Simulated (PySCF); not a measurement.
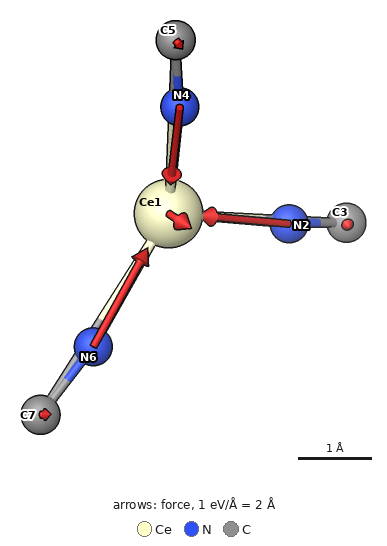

Starting geometry of CeC3N3 (charge +1) with the computed forces as red arrows. The picture is a ball-and-stick view, seen from a free direction.

The start is a saddle point found before, displaced along its imaginary mode.

These are results of RKS PBE0, Ce lcecp-2-SVP with ECP46, N def2-SVP, C def2-SVP; non-relativistic Hamiltonian with scalar-relativistic core potentials; density fitting in PySCF, not measurements. Settings: symmetry kept (C3v).

**Is this structure relaxed? If not, where do the atoms go?**

It isn't relaxed: the largest force vector, on N atoms, is 0.82 eV/Å. The final displacements follow the starting forces only in part (cosine between the two patterns 0.30). The atom that moves furthest after the best rigid fit is Ce1 (0.57 Å). Largest moves by element: Ce 0.57 Å, C 0.45 Å, N 0.23 Å. Among the contacts that change: Ce1–N2 2.176 → 2.126 Å, Ce1–C3 3.368 → 3.329 Å. Bond angles that change, for instance: C3–Ce1–C5 118.7° → 105.5°, N2–Ce1–C5 117.9° → 106.3°, N2–Ce1–N4 116.9° → 107.0°. Over 15 geometry steps the energy falls by 0.205 eV. The largest force component goes from 0.8 to 0.006 eV/Å.

Time and hardware: the PySCF run behind this (7 atoms in its input) took 79 s of wall time on 2 threads of Arm Neoverse V1. The host was shared with other jobs, which can slow a run.
